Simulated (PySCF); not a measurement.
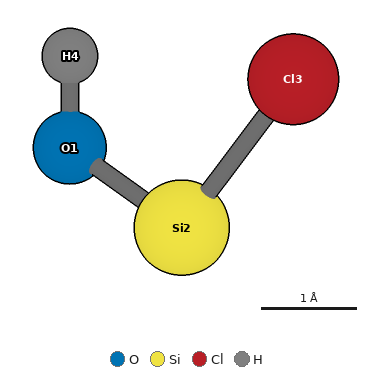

Fig. 1: The starting structure (ball-and-stick view, seen at a tilt; atoms are numbered from 1 in the order of the input). Bond lengths as drawn: Cl–Si 2.11 Å, H–O 0.96 Å and O–Si 1.64 Å.

**Geometry relaxation of SiHClO**

- system: SiHClO, SMILES O[Si]Cl
- method: SVWN5/6-31G*, RKS (PySCF 2.14.0)

The geometry comes from this level: PBE0-D4/def2-TZVP. Figures and captions count atoms from 1; the log counts them from 0 in places.

Input (calc.py):
```python
# O[Si]Cl
from pyscf import gto, dft
from pyscf.geomopt.geometric_solver import kernel as optimise

mol = gto.Mole()
mol.atom = 'O -0.911800 0.450200 -0.308700; Si -0.434200 -0.789700 0.647000; Cl 1.662300 -0.701000 0.421400; H -0.260800 0.980400 -0.780000'
mol.spin = 0
mol.basis = '6-31g*'
mol.max_memory = 1860
mol.verbose = 3
mol.build()

mf = dft.RKS(mol, xc='svwn')
mf.conv_tol = 1e-10
mf.grids.level = 6
converged, mol_eq = optimise(mf, maxsteps=60, convergence_set='GAU_TIGHT')
print('converged:', converged)
print(mol_eq.tostring())

mf.reset(mol_eq)
mol = mol_eq
mf.kernel()
if not mf.converged:
    mf = mf.newton().run(mf.mo_coeff, mf.mo_occ)
etot = mf.e_tot
print('E = %.10f Eh' % etot)
```

Machine: 1 thread of Arm Neoverse V1, 24 GiB of memory available, shared host.

Launched with:
```bash
OMP_NUM_THREADS=1 python calc.py
```

What the program printed:
```
#|     Arguments passed to driver run_optimizer():      |#
convergence_set           GAU_TIGHT
customengine              <pyscf.geomopt.geometric_solver.PySCFEngine object>
maxiter                   60
----------------------------------------------------------
Custom engine selected.
Bonds will be generated from interatomic distances less than 1.20 times sum of covalent radii
12 internal coordinates being used (instead of 12 Cartesians)
Internal coordinate system (atoms numbered from 1):
Distance 1-2
Distance 1-4
Distance 2-3
Angle 2-1-4
Angle 1-2-3
Dihedral 4-1-2-3
Translation-X 1-4
Translation-Y 1-4
Translation-Z 1-4
Rotation-A 1-4
Rotation-B 1-4
Rotation-C 1-4
<class 'geometric.internal.Distance'> : 3
<class 'geometric.internal.Angle'> : 2
<class 'geometric.internal.Dihedral'> : 1
<class 'geometric.internal.TranslationX'> : 1
<class 'geometric.internal.TranslationY'> : 1
<class 'geometric.internal.TranslationZ'> : 1
<class 'geometric.internal.RotationA'> : 1
<class 'geometric.internal.RotationB'> : 1
<class 'geometric.internal.RotationC'> : 1
> ===== Optimization Info: ====
> Job type: Energy minimization
> Maximum number of optimization cycles: 60
> Initial / maximum trust radius (Angstrom): 0.100 / 0.300
> Convergence Criteria:
> Will converge when all 5 criteria are reached:
>  |Delta-E| < 1.00e-06
>  RMS-Grad  < 1.00e-05
>  Max-Grad  < 1.50e-05
>  RMS-Disp  < 4.00e-05
>  Max-Disp  < 6.00e-05
> === End Optimization Info ===

Geometry optimization cycle 1
Cartesian coordinates (Angstrom)
 Atom        New coordinates             dX        dY        dZ
   O  -0.911800   0.450200  -0.308700    0.000000  0.000000  0.000000
  Si  -0.434200  -0.789700   0.647000    0.000000  0.000000  0.000000
  Cl   1.662300  -0.701000   0.421400    0.000000  0.000000  0.000000
   H  -0.260800   0.980400  -0.780000    0.000000  0.000000  0.000000

WARN: Mole.unit (angstrom) is changed to Bohr

converged SCF energy = -822.358208615084
--------------- RKS_Scanner gradients ---------------
         x                y                z
0 O     0.0143027894     0.0037272669    -0.0040334197
1 Si     0.0017384975     0.0077423279    -0.0063091100
2 Cl    -0.0032508996    -0.0007434374     0.0008308297
3 H    -0.0127941104    -0.0107227390     0.0095130572
----------------------------------------------
cycle 1: E = -822.358208615  dE = -822.358  norm(grad) = 0.0268044
Step    0 : Gradient = 1.340e-02/1.921e-02 (rms/max) Energy = -822.3582086151
Hessian Eigenvalues: 2.30000e-02 5.00000e-02 5.00000e-02 ... 2.50000e-01 4.47278e-01 5.48697e-01

Geometry optimization cycle 2
Cartesian coordinates (Angstrom)
 Atom        New coordinates             dX        dY        dZ
   O  -0.915259   0.448357  -0.306881   -0.003459 -0.001843  0.001819
  Si  -0.439560  -0.800667   0.656033   -0.005360 -0.010967  0.009033
  Cl   1.662126  -0.696494   0.417853   -0.000174  0.004506 -0.003547
   H  -0.251650   0.988560  -0.787363    0.009150  0.008160 -0.007363
converged SCF energy = -822.358717339055
--------------- RKS_Scanner gradients ---------------
         x                y                z
0 O     0.0022276265    -0.0011197928     0.0007328573
1 Si     0.0005180066     0.0014584529    -0.0012025425
2 Cl    -0.0014034426    -0.0001246593     0.0002029356
3 H    -0.0013455893    -0.0002097579     0.0002679197
----------------------------------------------
cycle 2: E = -822.358717339  dE = -0.000508724  norm(grad) = 0.00381413
Step    1 : Displace = 1.103e-02/1.518e-02 (rms/max) Trust = 1.000e-01 (=) Grad = 1.907e-03/2.599e-03 (rms/max) E (change) = -822.3587173391 (-5.087e-04) Quality = 1.087
Hessian Eigenvalues: 2.30000e-02 4.99999e-02 5.00000e-02 ... 2.50766e-01 4.18131e-01 5.53609e-01

Geometry optimization cycle 3
Cartesian coordinates (Angstrom)
 Atom        New coordinates             dX        dY        dZ
   O  -0.918620   0.449545  -0.307662   -0.003362  0.001188 -0.000781
  Si  -0.441735  -0.801461   0.656780   -0.002175 -0.000794  0.000747
  Cl   1.663120  -0.694013   0.415787    0.000994  0.002482 -0.002066
   H  -0.246942   0.985479  -0.785320    0.004708 -0.003081  0.002043
converged SCF energy = -822.358743850529
--------------- RKS_Scanner gradients ---------------
         x                y                z
0 O     0.0005790589    -0.0007402560     0.0005509091
1 Si     0.0000806191     0.0003589043    -0.0002916715
2 Cl    -0.0004229344    -0.0000919300     0.0001044708
3 H    -0.0002401703     0.0004775280    -0.0003625316
----------------------------------------------
cycle 3: E = -822.358743851  dE = -2.65115e-05  norm(grad) = 0.00142217
Step    2 : Displace = 4.076e-03/5.920e-03 (rms/max) Trust = 1.414e-01 (+) Grad = 7.111e-04/1.089e-03 (rms/max) E (change) = -822.3587438505 (-2.651e-05) Quality = 1.411
Hessian Eigenvalues: 2.30000e-02 4.99937e-02 5.00000e-02 ... 2.58031e-01 4.37088e-01 6.06349e-01

Geometry optimization cycle 4
Cartesian coordinates (Angstrom)
 Atom        New coordinates             dX        dY        dZ
   O  -0.921700   0.450758  -0.308543   -0.003079  0.001213 -0.000881
  Si  -0.444632  -0.801625   0.657041   -0.002897 -0.000164  0.000261
  Cl   1.662170  -0.689111   0.411923   -0.000951  0.004901 -0.003864
   H  -0.239725   0.979171  -0.780936    0.007217 -0.006309  0.004384
converged SCF energy = -822.358755604981
--------------- RKS_Scanner gradients ---------------
         x                y                z
0 O    -0.0001678068    -0.0001708584     0.0001507539
1 Si    -0.0002171316    -0.0001807116     0.0001615887
2 Cl     0.0002176703    -0.0000239457     0.0000029055
3 H     0.0001638722     0.0003798426    -0.0003140936
----------------------------------------------
cycle 4: E = -822.358755605  dE = -1.17545e-05  norm(grad) = 0.000709749
Step    3 : Displace = 6.540e-03/1.043e-02 (rms/max) Trust = 2.000e-01 (+) Grad = 3.549e-04/5.194e-04 (rms/max) E (change) = -822.3587556050 (-1.175e-05) Quality = 1.208
Hessian Eigenvalues: 2.30000e-02 4.99440e-02 5.00000e-02 ... 2.62004e-01 4.50221e-01 6.03182e-01

Geometry optimization cycle 5
Cartesian coordinates (Angstrom)
 Atom        New coordinates             dX        dY        dZ
   O  -0.922413   0.451020  -0.308806   -0.000713  0.000262 -0.000263
  Si  -0.445544  -0.801465   0.656914   -0.000912  0.000161 -0.000128
  Cl   1.660996  -0.686823   0.410167   -0.001174  0.002288 -0.001756
   H  -0.236704   0.976178  -0.778865    0.003021 -0.002993  0.002071
converged SCF energy = -822.358757246547
--------------- RKS_Scanner gradients ---------------
         x                y                z
0 O    -0.0000814063    -0.0000053504     0.0000120860
1 Si    -0.0001694481    -0.0001011027     0.0000945263
2 Cl     0.0001846464     0.0000041898    -0.0000171519
3 H     0.0000628338     0.0001066262    -0.0000883163
----------------------------------------------
cycle 5: E = -822.358757247  dE = -1.64157e-06  norm(grad) = 0.000334954
Step    4 : Displace = 2.896e-03/4.655e-03 (rms/max) Trust = 2.828e-01 (+) Grad = 1.675e-04/2.188e-04 (rms/max) E (change) = -822.3587572465 (-1.642e-06) Quality = 1.226
Hessian Eigenvalues: 2.30000e-02 4.96891e-02 5.00000e-02 ... 2.48593e-01 4.34185e-01 5.68649e-01

Geometry optimization cycle 6
Cartesian coordinates (Angstrom)
 Atom        New coordinates             dX        dY        dZ
   O  -0.922435   0.450967  -0.308856   -0.000023 -0.000054 -0.000050
  Si  -0.445556  -0.801404   0.656805   -0.000012  0.000061 -0.000109
  Cl   1.660486  -0.686263   0.409743   -0.000510  0.000560 -0.000424
   H  -0.235960   0.975353  -0.778349    0.000744 -0.000824  0.000515
converged SCF energy = -822.358757444866
--------------- RKS_Scanner gradients ---------------
         x                y                z
0 O     0.0000122257     0.0000037009    -0.0000019963
1 Si    -0.0000681092    -0.0000030338     0.0000086635
2 Cl     0.0000607802     0.0000059785    -0.0000094468
3 H    -0.0000082734    -0.0000022853     0.0000039249
----------------------------------------------
cycle 6: E = -822.358757445  dE = -1.98319e-07  norm(grad) = 9.38007e-05
Step    5 : Displace = 7.489e-04/1.160e-03 (rms/max) Trust = 3.000e-01 (+) Grad = 4.690e-05/6.873e-05 (rms/max) E (change) = -822.3587574449 (-1.983e-07) Quality = 1.141
Hessian Eigenvalues: 2.30000e-02 4.90449e-02 5.00000e-02 ... 2.49588e-01 4.47200e-01 5.90904e-01

Geometry optimization cycle 7
Cartesian coordinates (Angstrom)
 Atom        New coordinates             dX        dY        dZ
   O  -0.922384   0.450885  -0.308878    0.000051 -0.000082 -0.000022
  Si  -0.445420  -0.801444   0.656774    0.000137 -0.000041 -0.000031
  Cl   1.660435  -0.686293   0.409758   -0.000051 -0.000030  0.000015
   H  -0.235922   0.975280  -0.778371    0.000038 -0.000074 -0.000022
converged SCF energy = -822.358757458527
--------------- RKS_Scanner gradients ---------------
         x                y                z
0 O     0.0000147563    -0.0000025628     0.0000027836
1 Si    -0.0000210363     0.0000112785    -0.0000062146
2 Cl     0.0000127754     0.0000025690    -0.0000031979
3 H    -0.0000098797    -0.0000069324     0.0000077763
----------------------------------------------
cycle 7: E = -822.358757459  dE = -1.36605e-08  norm(grad) = 3.50227e-05
Step    6 : Displace = 6.853e-05/1.001e-04 (rms/max) Trust = 3.000e-01 (=) Grad = 1.751e-05/2.466e-05 (rms/max) E (change) = -822.3587574585 (-1.366e-08) Quality = 1.136
Hessian Eigenvalues: 2.30001e-02 4.42603e-02 5.00000e-02 ... 2.50359e-01 4.53187e-01 5.85470e-01

Geometry optimization cycle 8
Cartesian coordinates (Angstrom)
 Atom        New coordinates             dX        dY        dZ
   O  -0.922341   0.450802  -0.308913    0.000043 -0.000083 -0.000034
  Si  -0.445315  -0.801514   0.656758    0.000104 -0.000070 -0.000015
  Cl   1.660477  -0.686360   0.409794    0.000041 -0.000066  0.000035
   H  -0.235904   0.975233  -0.778426    0.000018 -0.000047 -0.000055
converged SCF energy = -822.358757460037
--------------- RKS_Scanner gradients ---------------
         x                y                z
0 O     0.0000030403    -0.0000017253     0.0000029953
1 Si    -0.0000006039     0.0000068273    -0.0000041764
2 Cl    -0.0000030621     0.0000003280    -0.0000002351
3 H    -0.0000027641    -0.0000010820     0.0000025637
----------------------------------------------
cycle 8: E = -822.35875746  dE = -1.51056e-09  norm(grad) = 1.05135e-05
Step    7 : Displace = 4.045e-05/4.865e-05 (rms/max) Trust = 3.000e-01 (=) Grad = 5.257e-06/8.026e-06 (rms/max) E (change) = -822.3587574600 (-1.511e-09) Quality = 0.737
Hessian Eigenvalues: 2.30001e-02 2.64477e-02 5.00000e-02 ... 2.50924e-01 4.15860e-01 5.74143e-01

Geometry optimization cycle 9
Cartesian coordinates (Angstrom)
 Atom        New coordinates             dX        dY        dZ
   O  -0.922285   0.450698  -0.308957    0.000056 -0.000103 -0.000045
  Si  -0.445228  -0.801603   0.656744    0.000088 -0.000089 -0.000014
  Cl   1.660547  -0.686417   0.409816    0.000070 -0.000058  0.000023
   H  -0.235858   0.975150  -0.778478    0.000046 -0.000083 -0.000052
converged SCF energy = -822.358757460029
--------------- RKS_Scanner gradients ---------------
         x                y                z
0 O    -0.0000039158     0.0000021603     0.0000003983
1 Si     0.0000072395    -0.0000004718     0.0000010787
2 Cl    -0.0000079211    -0.0000002168     0.0000005578
3 H     0.0000012036     0.0000028753    -0.0000008892
----------------------------------------------
cycle 9: E = -822.35875746  dE = 8.29914e-12  norm(grad) = 1.21476e-05
```

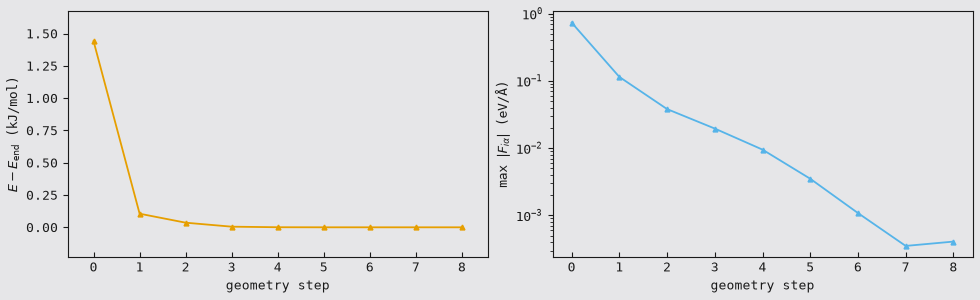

Fig. 2: Progress of the relaxation, step by step (steps are counted from 0).

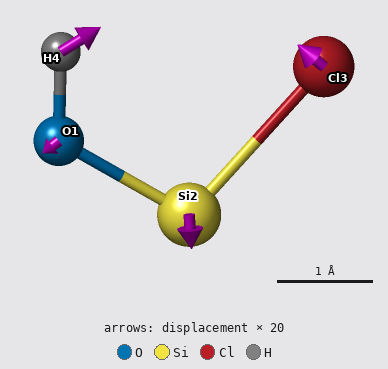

Fig. 3: The starting structure with the displacements as pink arrows, magnified 20 times (ball-and-stick view, seen at a tilt). The two geometries are laid on each other by the best rigid fit. The largest move after the best rigid fit is that of H4, 0.025 Å. Largest moves by element: H 0.025 Å, Cl 0.019 Å, Si 0.019 Å, O 0.011 Å. Among the contacts that change: O1–H4 0.963 → 0.983 Å, O1–Si2 1.637 → 1.652 Å, Si2–Cl3 2.110 → 2.123 Å. The energy falls by 1.44 kJ/mol in 8 geometry steps. Largest force component: 0.74 eV/Å at the start, 0.00041 eV/Å at the end. (Atoms are counted from 1 in the order of the input.)

```
Step    8 : Displace = 1.715e-05/2.304e-05 (rms/max) Trust = 3.000e-01 (=) Grad = 6.074e-06/7.944e-06 (rms/max) E (change) = -822.3587574600 (+8.299e-12) Quality = -0.011
Hessian Eigenvalues: 2.30001e-02 2.64477e-02 5.00000e-02 ... 2.50924e-01 4.15860e-01 5.74143e-01
Converged! =D

converged: True
O          -0.92228482        0.45069823       -0.30895743
Si         -0.44522761       -0.80160330        0.65674420
Cl          1.66054695       -0.68641732        0.40981614
H          -0.23585784        0.97514977       -0.77847813
converged SCF energy = -822.358757460028
E = -822.3587574600 Eh
```

Trajectory as extended XYZ (Å, eV, eV/Å), 9 frames, from step=0 to step=8:
```
4
Properties=species:S:1:pos:R:3:forces:R:3 step=0 energy=-22377.50685
O    -0.9118    0.4502   -0.3087   -0.7355  -0.1917   0.2074
Si   -0.4342   -0.7897    0.6470   -0.0894  -0.3981   0.3244
Cl    1.6623   -0.7010    0.4214    0.1672   0.0382  -0.0427
H    -0.2608    0.9804   -0.7800    0.6579   0.5514  -0.4892
4
Properties=species:S:1:pos:R:3:forces:R:3 step=1 energy=-22377.52069
O    -0.9153    0.4484   -0.3069   -0.1145   0.0576  -0.0377
Si   -0.4396   -0.8007    0.6560   -0.0266  -0.0750   0.0618
Cl    1.6621   -0.6965    0.4179    0.0722   0.0064  -0.0104
H    -0.2516    0.9886   -0.7874    0.0692   0.0108  -0.0138
4
Properties=species:S:1:pos:R:3:forces:R:3 step=2 energy=-22377.52141
O    -0.9186    0.4495   -0.3077   -0.0298   0.0381  -0.0283
Si   -0.4417   -0.8015    0.6568   -0.0041  -0.0185   0.0150
Cl    1.6631   -0.6940    0.4158    0.0217   0.0047  -0.0054
H    -0.2469    0.9855   -0.7853    0.0123  -0.0246   0.0186
4
Properties=species:S:1:pos:R:3:forces:R:3 step=3 energy=-22377.52173
O    -0.9217    0.4508   -0.3085    0.0086   0.0088  -0.0078
Si   -0.4446   -0.8016    0.6570    0.0112   0.0093  -0.0083
Cl    1.6622   -0.6891    0.4119   -0.0112   0.0012  -0.0001
H    -0.2397    0.9792   -0.7809   -0.0084  -0.0195   0.0162
4
Properties=species:S:1:pos:R:3:forces:R:3 step=4 energy=-22377.52178
O    -0.9224    0.4510   -0.3088    0.0042   0.0003  -0.0006
Si   -0.4455   -0.8015    0.6569    0.0087   0.0052  -0.0049
Cl    1.6610   -0.6868    0.4102   -0.0095  -0.0002   0.0009
H    -0.2367    0.9762   -0.7789   -0.0032  -0.0055   0.0045
4
Properties=species:S:1:pos:R:3:forces:R:3 step=5 energy=-22377.52178
O    -0.9224    0.4510   -0.3089   -0.0006  -0.0002   0.0001
Si   -0.4456   -0.8014    0.6568    0.0035   0.0002  -0.0004
Cl    1.6605   -0.6863    0.4097   -0.0031  -0.0003   0.0005
H    -0.2360    0.9754   -0.7783    0.0004   0.0001  -0.0002
4
Properties=species:S:1:pos:R:3:forces:R:3 step=6 energy=-22377.52178
O    -0.9224    0.4509   -0.3089   -0.0008   0.0001  -0.0001
Si   -0.4454   -0.8014    0.6568    0.0011  -0.0006   0.0003
Cl    1.6604   -0.6863    0.4098   -0.0007  -0.0001   0.0002
H    -0.2359    0.9753   -0.7784    0.0005   0.0004  -0.0004
4
Properties=species:S:1:pos:R:3:forces:R:3 step=7 energy=-22377.52178
O    -0.9223    0.4508   -0.3089   -0.0002   0.0001  -0.0002
Si   -0.4453   -0.8015    0.6568    0.0000  -0.0004   0.0002
Cl    1.6605   -0.6864    0.4098    0.0002   0.0000   0.0000
H    -0.2359    0.9752   -0.7784    0.0001   0.0001  -0.0001
4
Properties=species:S:1:pos:R:3:forces:R:3 step=8 energy=-22377.52178
O    -0.9223    0.4507   -0.3090    0.0002  -0.0001   0.0000
Si   -0.4452   -0.8016    0.6567   -0.0004   0.0000  -0.0001
Cl    1.6605   -0.6864    0.4098    0.0004   0.0000   0.0000
H    -0.2359    0.9751   -0.7785   -0.0001  -0.0001   0.0000
```

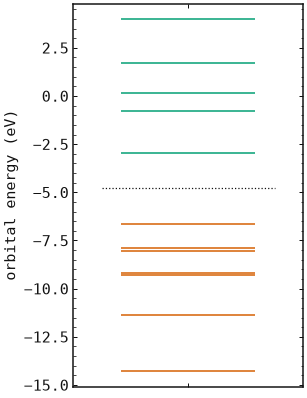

Fig. 4: Orbital energies near the frontier; the dotted line parts filled from empty levels, and levels within 0.02 eV of each other stand side by side. Highest filled −6.63 eV, lowest empty −2.93 eV, 3.70 eV apart.

Key numbers:

```csv
quantity,value
outcome,converged
total energy,−822.358757 hartree
basis functions,52
HOMO,−6.63 eV
LUMO,−2.93 eV
dipole moment,1.25 D
wall time,58 s
peak memory,0.33 GiB
```
